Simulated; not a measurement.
**NbTe2 monolayer (2H): from the cell to its phonons**

The cell of NbTe2 monolayer (2H) is at rest. What are its phonons? After the zone centre comes a 4×4×1 q mesh on a 20×20×1 k mesh.

Method: DFT PBE, scalar-relativistic, plane waves, PAW.

## Step 1: Set-up

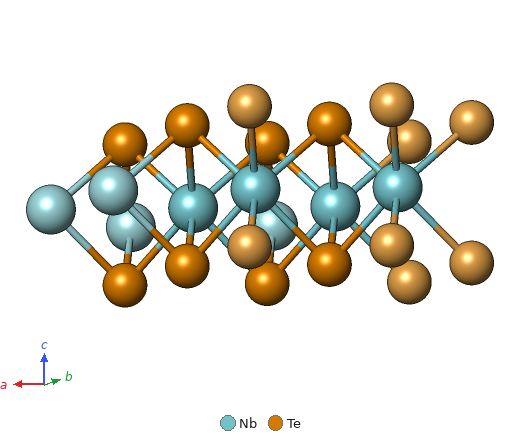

The cell as given, from a free direction (niobium teal, tellurium orange). 2×2×1 cells are drawn. Some periodic images of atoms are drawn too.

The cell holds 3 atoms: 1 Nb and 2 Te. Its edges and angles: a = 3.694 Å, b = 3.694 Å, c = 31.000 Å, α = 90.0°, β = 90.0°, γ = 120.0°. Vacuum lies along c.

## Step 2: Modes at Γ

The cell comes from relaxations at this level that are not shown. The zone centre comes first: it holds the modes that light can see, as far as symmetry allows. No field response is asked, since the mesh shows no gap.

The input, input.yaml:

```yaml
crystal:
  lattice:
    - [3.6941741295, 0.0, 0.0]
    - [-1.8470870647, 3.1992486421, 0.0]
    - [0.0, 0.0, 31.0]
  atoms:
    - { symbol: Nb, position: [0.3333333333, 0.6666666667, 0.3225806452] }
    - { symbol: Te, position: [0.6666666667, 0.3333333333, 0.3819730431] }
    - { symbol: Te, position: [0.6666666667, 0.3333333333, 0.2631882473] }
  periodic: [true, true, false]
kpoints:
  mp_grid: { grid: [18, 18, 1] }
hamiltonian:
  xc: pbe
scf:
  occupations: { method: methfessel_paxton, width: 0.15 }
output:
  eigenvalues: true
phonons:
  method: dfpt
```

The run is started by

```sh
dft run input.yaml --threads 8 --pin off --max-ram 14336MiB --backend cpu --events-out ev --progress --plain --runs-dir out
```

Numbers of over 12 decimals in the logs are rounded to 6 here.

The program printed:

```text
Warning: crystal.symmetry: narrowed to the stabiliser of the run's FFT grids — unitary ops 12 → 6. A phonons.method: dfpt run fills in the rows of the dynamical matrix that it does not solve by its symmetry operations, which is exact only for operations that map its FFT grids onto themselves: filled in by any other, the frequencies could depend on the order in which like atoms are typed, or, by more than the grids' own error, on where the crystal sits among the grids' points. Excluded: 6 operations. The run can therefore solve more perturbations, solve them on more k-points, or both, and cost more. [rest of the remark cut]
Engine: dft, aarch64-unknown-linux-gnu
Pseudopotentials: kind: paw
Pseudopotential: Nb, paw, valence charge 13, recommended cutoff 420 eV (normal), Nb.paw
Pseudopotential: Te, paw, valence charge 16, recommended cutoff 420 eV (normal), Te.paw
Functional definition: PBE
  parameter kappa = 0.804
  parameter beta = 0.066725
  exchange = pbe_x(kappa = kappa, mu = beta*pi^2/3)
  correlation = pbe_c(beta = beta)
Crystal: 3 atoms, lattice volume = 366.376 Å³
Basis set: ecut = 420 eV, 7195 PW (Γ), exchange–correlation on 50×50×432 points (8 copies of the dense FFT grid, shifted against one another)
Bands: 27, of which v1, the nominal top of the filled ones, is band 23 counted from 1 (22 counted from 0)
Symmetry: 12 space group operations
k-points: 91 of 324 (irreducible under 2 space group operations, time reversal used)
Non-local potential: Nb, projectors of the file, l = 0: 3, l = 1: 2, l = 2: 2, l = 3: 1
Non-local potential: Te, projectors of the file, l = 0: 2, l = 1: 2, l = 2: 2, l = 3: 2
PAW form: soft (Blöchl's): semilocal exchange-correlation on the pseudo side does not see the compensation charge
PAW one-centre angular grid: Nb, 590 points (default); XC on 64 Gauss nodes
PAW one-centre angular grid: Te, 590 points (default); XC on 64 Gauss nodes
Initial density: superposition of atomic densities (neutral atoms: chi_scale 0, normalization atom), corrected by the library's trained network
Initial wavefunctions: pseudopotential atomic-orbital guess
Functional: x = pbe(κ = 0.804, μ = 0.219515), c = pbe(β = 0.066725)
SCF iter   1: F=—  HF=-18513.478120 eV  |F-HF|=—  |Δ(HF+E_count)|=         —  Δρ=2.61e-3  dr2=9.54e-2  ethr=1.77e-3  ⟨swp⟩=13.0  Hψ=16857  notcnv=0
preconditioner: auto → LDOS  [metal: Δε(μ)=0.034 eV  Ē_g=6.634 eV  σ=0.150 eV  W_gap=0.19  n_scr=18 (ndim 8)  ℏωp=8.0 eV  f_vac=0.751  D(μ)=3.91/eV (n_scr^D=12)  β→1.0]
SCF iter   2: F=—  HF=-18513.475947 eV  |F-HF|=—  |Δ(HF+E_count)|=   2.17e-3  S|Δr|=    0.00e0  Δρ=1.36e-3  dr2=6.08e-3  ethr=2.12e-4  ⟨swp⟩=3.3  Hψ=4868  notcnv=0
SCF iter   3: F=—  HF=-18513.475856 eV  |F-HF|=—  |Δ(HF+E_count)|=   9.14e-5  S|Δr|=    0.00e0  Δρ=5.62e-4  dr2=2.96e-3  ethr=1.35e-5  ⟨swp⟩=3.1  Hψ=4968  notcnv=0
SCF iter   4: F=—  HF=-18513.475519 eV  |F-HF|=—  |Δ(HF+E_count)|=   3.37e-4  S|Δr|=    0.00e0  Δρ=2.00e-4  dr2=2.96e-4  ethr=6.59e-6  ⟨swp⟩=3.1  Hψ=5004  notcnv=0
SCF iter   5: F=—  HF=-18513.475481 eV  |F-HF|=—  |Δ(HF+E_count)|=   3.74e-5  S|Δr|=    0.00e0  Δρ=4.51e-5  dr2=1.87e-5  ethr=6.59e-7  ⟨swp⟩=3.4  Hψ=5063  notcnv=0
SCF iter   6: F=—  HF=-18513.475489 eV  |F-HF|=—  |Δ(HF+E_count)|=   7.72e-6  S|Δr|=    0.00e0  Δρ=1.02e-5  dr2=2.75e-7  ethr=4.15e-8  ⟨swp⟩=3.3  Hψ=4064  notcnv=0
SCF iter   7: F=—  HF=-18513.475572 eV  |F-HF|=—  |Δ(HF+E_count)|=   8.32e-5  S|Δr|=    0.00e0  Δρ=1.72e-6  dr2=7.86e-9  ethr=6.10e-10  ⟨swp⟩=3.8  Hψ=5596  notcnv=0
SCF iter   8: F=—  HF=-18513.475572 eV  |F-HF|=—  |Δ(HF+E_count)|=   8.57e-8  S|Δr|=    0.00e0  Δρ=3.29e-7  dr2=4.31e-10  ethr=1.75e-11  ⟨swp⟩=3.6  Hψ=5739  notcnv=0
SCF iter   9: F=—  HF=-18513.475572 eV  |F-HF|=—  |Δ(HF+E_count)|=   2.36e-9  S|Δr|=    0.00e0  Δρ=7.53e-8  dr2=3.01e-11  ethr=1.00e-12  ⟨swp⟩=3.0  Hψ=5624  notcnv=0
SCF iter  10: F=-18513.475572 eV  HF=-18513.475572 eV  |F-HF|=9.09e-11  |Δ(HF+E_count)|=  2.95e-10  S|Δr|=    0.00e0  Δρ=1.88e-8  dr2=1.07e-12  ethr=1.00e-12  ⟨swp⟩=13.9  Hψ=17051  notcnv=0
SCF 1 converged in 10 iterations: F = -18513.475572 eV  dr2 = 1.07e-12
  greatest PAW one-centre occupation: 0.998 electrons in one spin orbital (limit 2), on the Nb atom at site 0 (counted from 0), in its partial waves of l = 0
DFPT response loops at Γ: preconditioner auto → none (partly filled bands, converged f_vac=0.748); β = 0.50; Broyden in place of MSR1
SCF converged after 10 iterations
Stability not checked: this state was not tested for a lower state beside it, because cold or Methfessel-Paxton smearing, or corrected tetrahedra, fill the levels in a way that the test cannot read (fill_not_monotonic; see scf.lower_state_search)
Free energy (F): -18513.475572 eV
Harris-Foulkes:  -18513.475572 eV  (|F-HF|=9.09e-11)
Internal energy: -18513.471672 eV  (E = F + TS)
E sigma→0 (E₀):  -18513.474597 eV
Entropy (-TS):   -0.003900 eV (-1.300 meV/atom)
Fermi energy:    -5.014292 eV
--- Per-component energies (eV) ---
  E_band       = -1316.238411
  E_kinetic    = 753.703707
  E_local      = -94170.219818  (includes V_loc(G=0)·N_el)
  E_nonlocal   = -500.172896
  E_hartree    = 46944.377692
  E_xc         = -423.309820
  E_vxc        = -420.161286  (∫ρ·V_xc dr)
  E_paw        = -12398.659367  (= ΣΔE_a)
  E_vpaw       = -868.143118  (= ΣTr[D̂ρ^β])
  E_aug_tail   = -0.000344  (compensation charges beyond the density's cutoff)
  E_ewald      = 41280.809175
  E_smearing   = -0.003900  (= −TS)
  E_closure    = 0.000000  (closes the sum)
  Σ components = -18513.475572   (vs F -18513.475572, Δ=0.00e0)
--- Band table (eV; the first three rows and the last of 91) ---
  k-point 0: bands = [... 19 lower, -6.3088, -5.4730, -5.4730, -4.7627, -2.0738, -2.0738, -1.8203, -1.8203]
  k-point 1: bands = [... 19 lower, -6.2791, -5.5360, -5.4706, -4.7717, -2.2076, -2.0324, -2.0181, -1.8904]
  k-point 2: bands = [... 19 lower, -6.1931, -5.7049, -5.5112, -4.8117, -2.4576, -2.4419, -2.0753, -1.8730]
  k-point 90: bands = [... 19 lower, -7.3868, -7.1965, -6.1325, -4.8737, -3.0388, -2.6796, -2.3687, -1.0723]
--- Phonons (Γ-DFPT): 6 representative perturbations + reference, on 91 of 324 k-points (Σ response iterations 32) ---
  ASR residual: 1.032e-4 → 0.000e0 eV/Å²; symmetrization residual: 4.893e-5 eV/Å²
  The last average, over the group as it would stand without the narrowing to the FFT grids, took up to 1.205e-5 eV/Å² of the zone centre's force constants
  ASR residual per site (eV/Å²): 1.03e-4 4.27e-5 1.81e-5
  Γ frequencies (cm⁻¹): 0.00 0.00 0.00 90.56 90.56 155.55 199.74 199.74 241.25
  non-analytic LO–TO correction: not included (Born effective charges unavailable; polar crystals: no LO–TO splitting at Γ)
```

The job ended after 98 s (8 threads of Arm Neoverse V2, shared host; peak memory 3.1 GiB; 12 min of CPU time).

Reading the cycles: dr2 is the Hartree energy of the density residual (eV), the measure of convergence; HF is the Harris–Foulkes estimate of the energy, which meets the free energy F at convergence.

Numbers from this step:

| Quantity | Value |
| --- | --- |
| gap on the k-mesh | 0 eV |
| sum-rule residual before enforcement | 1.03e-4 eV/Å² |
| point group | -6m2 |
| area per atom | 3.94 Å² |
| highest optical mode at the zone centre (no LO-TO term) | 241.2 cm⁻¹ |
| lowest optical zone-centre mode | 90.56 cm⁻¹ |

Patterns of degenerate modes are one choice out of their space. The modes at Γ (shares of kinetic energy by element, %):

| mode | frequency (cm⁻¹) | symmetry | Nb % | Te % |
| --- | --- | --- | --- | --- |
| 1 | 0.0 | acoustic | 27 | 73 |
| 2 | 0.0 | acoustic | 27 | 73 |
| 3 | 0.0 | acoustic | 27 | 73 |
| 4 | 90.6 | E'' | 0 | 100 |
| 5 | 90.6 | E'' | 0 | 100 |
| 6 | 155.6 | A1' | 0 | 100 |
| 7 | 199.7 | E' | 73 | 27 |
| 8 | 199.7 | E' | 73 | 27 |
| 9 | 241.2 | A2'' | 73 | 27 |

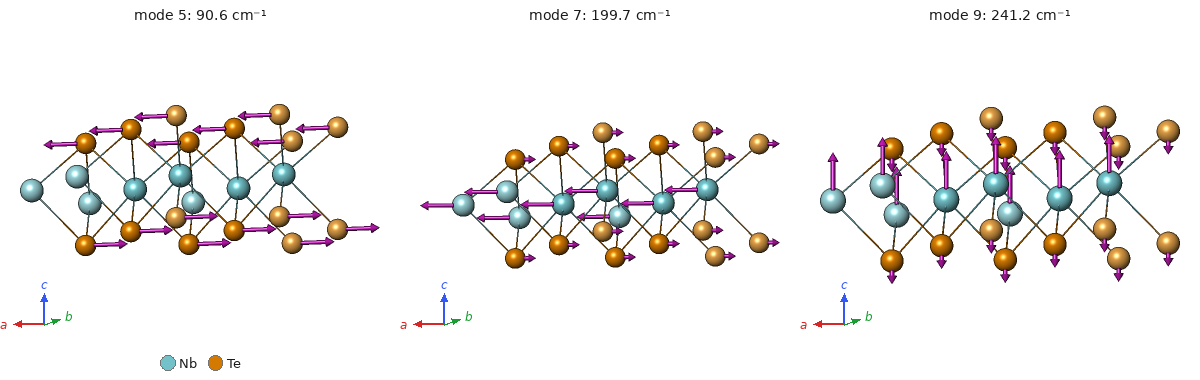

Displacement patterns of modes 5, 7 and 9 at Γ; arrows are exaggerated. 2×2×1 cells are drawn. Some periodic images of atoms are drawn too.

Before it was imposed, the acoustic sum rule was missed by 1.0e-4 eV/Å². Small misses are needed for a sound result but don't prove that mesh and cutoff are converged. The lowest optical mode is real, 90.6 cm⁻¹.

## Step 3: The dispersion

Stability and thermal properties need the whole zone. Linear response on a 4×4×1 q mesh gives force constants as far as a supercell of that size would.

input.yaml, as its differences from that of step 2:

```diff
@@ -11,3 +11,3 @@
 kpoints:
-  mp_grid: { grid: [18, 18, 1] }
+  mp_grid: { grid: [20, 20, 1] }
 hamiltonian:
@@ -20 +20,10 @@
   method: dfpt
+  qmesh: [4, 4, 1]
+  temperatures: { t_max: 1000, t_step: 50 }
+  qpath:
+    path:
+      - [0.0, 0.0, 0.0]
+      - [0.5, 0.0, 0.0]
+      - [0.33333333, 0.33333333, 0.0]
+      - [0.0, 0.0, 0.0]
+    npoints: 10
```

The program printed:

```text
[...]
Crystal: 3 atoms, lattice volume = 366.376 Å³
Basis set: ecut = 420 eV, 7195 PW (Γ), exchange–correlation on 50×50×432 points (8 copies of the dense FFT grid, shifted against one another)
Bands: 27, of which v1, the nominal top of the filled ones, is band 23 counted from 1 (22 counted from 0)
Symmetry: 12 space group operations
k-points: 44 of 400 (irreducible under 6 space group operations, time reversal used)
[...]
SCF iter   1: F=—  HF=-18513.477978 eV  |F-HF|=—  |Δ(HF+E_count)|=         —  Δρ=2.60e-3  dr2=9.45e-2  ethr=1.77e-3  ⟨swp⟩=13.1  Hψ=8154  notcnv=0
[...]
SCF iter  10: F=-18513.475605 eV  HF=-18513.475605 eV  |F-HF|=1.02e-10  |Δ(HF+E_count)|=  4.07e-10  S|Δr|=    0.00e0  Δρ=2.59e-8  dr2=3.35e-12  ethr=1.00e-12  ⟨swp⟩=14.5  Hψ=8549  notcnv=0
SCF 1 converged in 10 iterations: F = -18513.475605 eV  dr2 = 3.35e-12
[...]
phonons: the bands overlap, so this run is a metal and interpolates without the dipole-dipole term. If the crystal is really an insulator or semiconductor, its LO-TO splitting is missing
NSCF: frozen V_eff on 44 k-points
[...]
DFPT response loops at q = (0, 0, 0) (fractional): preconditioner auto → none (partly filled bands, converged f_vac=0.748); β = 0.50; Broyden in place of MSR1
[...]
SCF converged after 10 iterations
[...]
Free energy (F): -18513.475605 eV
[...]
Internal energy: -18513.471789 eV  (E = F + TS)
E sigma→0 (E₀):  -18513.474651 eV
Entropy (-TS):   -0.003816 eV (-1.272 meV/atom)
Fermi energy:    -5.014232 eV
[...]
--- Band table (eV; the first three rows and the last of 44) ---
  k-point 0: bands = [... 19 lower, -6.3088, -5.4730, -5.4730, -4.7627, -2.0738, -2.0738, -1.8203, -1.8203]
  k-point 1: bands = [... 19 lower, -6.2847, -5.5243, -5.4703, -4.7698, -2.1846, -2.0283, -1.9967, -1.8774]
  k-point 2: bands = [... 19 lower, -6.2144, -5.6646, -5.4957, -4.7998, -2.4110, -2.3583, -2.0317, -1.9069]
  k-point 43: bands = [... 19 lower, -7.6715, -7.4838, -6.3752, -4.5386, -3.3743, -2.4790, -2.0746, -0.8023]
--- Phonons (Γ-DFPT): 6 representative perturbations + reference (Σ response iterations 29) ---
  ASR residual: 8.136e-5 → 0.000e0 eV/Å²; symmetrization residual: 4.188e-5 eV/Å²
[...]
ASR residual per site (eV/Å²): 8.14e-5 3.70e-5 3.29e-5
  Γ frequencies (cm⁻¹): 0.00 0.00 0.00 90.56 90.56 155.58 199.82 199.82 241.26
--- Phonons (arbitrary-q DFPT): 4 irreducible q on the 4×4×1 mesh ---
  q = [0.0000, 0.0000, 0.0000] (star 1, of the zone-centre solve; hermiticity 5.75e-6, symmetrization 5.26e-11, taken by the last average 8.89e-7): -0.00 0.00 0.00 90.56 90.56 155.58 199.82 199.82 241.26
  q = [0.0000, 0.2500, 0.0000] (star 6, 9 solved perturbations on 210 of 400 k-point pairs; hermiticity 6.35e-6, symmetrization 1.75e-9, taken by the last average 1.03e-6): -79.33 35.98 38.39 103.64 116.58 124.43 145.65 172.32 221.09
[...]
q = [0.2500, 0.2500, 0.0000] (star 6, 6 solved perturbations in 1830 linear systems a pass and spin channel, the states on 400 of 400 k-point pairs; hermiticity 3.38e-6, symmetrization 1.64e-9, taken by the last average 1.40e-6): 40.10 71.25 75.26 121.09 130.10 130.10 141.28 187.77 201.11
  sum rule: each row above includes the acoustic sum rule's correction from the zone centre's row sums; it moved no ω² by more than (0.49 cm⁻¹)²
  mesh force constants: q→R imaginary residual 2.93e-18; ASR residual 8.136e-5 → 0.000e0 eV/Å²; symmetrization residual 7.105e-15 eV/Å²
  interpolated dispersion: 31 rows × 9 modes
  density of states and harmonic sums: on the 20×20×1 q-mesh, interpolated from the force constants of a 4×4×1 supercell (no non-analytic term)
  largest difference from the sums on the solved wave vectors: F 2.02e-2 eV, S 2.15e-5 and C_V 1.29e-6 eV/K
  zero-point energy: 0.063703 eV/cell   skipped modes (ω ≤ 0): 34, of them read as no rigid motion or as one in doubt: 31 (7.275e-1 modes/cell left out, lowest -85.27 cm⁻¹)   left out of the sums: 8.17e-2 of the cell's modes: C_V's classical limit lies that fraction below 3 k_B per atom; for a crystal, a wire or a layer, F and S can be off by more, and a phonons.interpolated_qmesh denser along its periods is the remedy for the sampling
```

The job ended after 14 min (8 threads; peak memory 7.6 GiB).

Numbers from this step:

```
sum-rule residual before enforcement                    : 8.14e-5 eV/Å²
lowest frequency on the path                            : -85.27 cm⁻¹
highest frequency on the path or at a solved wavevector : 241.3 cm⁻¹
highest optical mode at the zone centre (no LO-TO term) : 241.3 cm⁻¹
lowest mode on the q mesh (acoustic modes at Γ apart)   : -79.33 cm⁻¹
```

Frequencies (cm⁻¹) solved at each irreducible wavevector; negative means imaginary. Frequencies by wavevector, by row:

| q in reciprocal lattice units | star | mode 1 | mode 2 | mode 3 | mode 4 | mode 5 | mode 6 | mode 7 | mode 8 | mode 9 |
| --- | --- | --- | --- | --- | --- | --- | --- | --- | --- | --- |
| 0 0 0 | 1 | 0 | 0 | 0 | 90.6 | 90.6 | 155.6 | 199.8 | 199.8 | 241.3 |
| 0 0.25 0 | 6 | -79.3 | 36 | 38.4 | 103.6 | 116.6 | 124.4 | 145.7 | 172.3 | 221.1 |
| 0 -0.5 0 | 3 | -34 | 71.9 | 76.5 | 109.9 | 130.5 | 138 | 142.5 | 182.1 | 200.8 |
| 0.25 0.25 0 | 6 | 40.1 | 71.2 | 75.3 | 121.1 | 130.1 | 130.1 | 141.3 | 187.8 | 201.1 |

[end of part 1 of 2]

[Logs are printed without paths, hosts, clocks, repeated set-up lines and the standing remarks that a program may print on its own settings, such as how far it seeks lower states.]

[Hosts, paths, dates, database ids (printed as entryN), source tags and the programs' standing remarks are cut or masked in the printed files.]
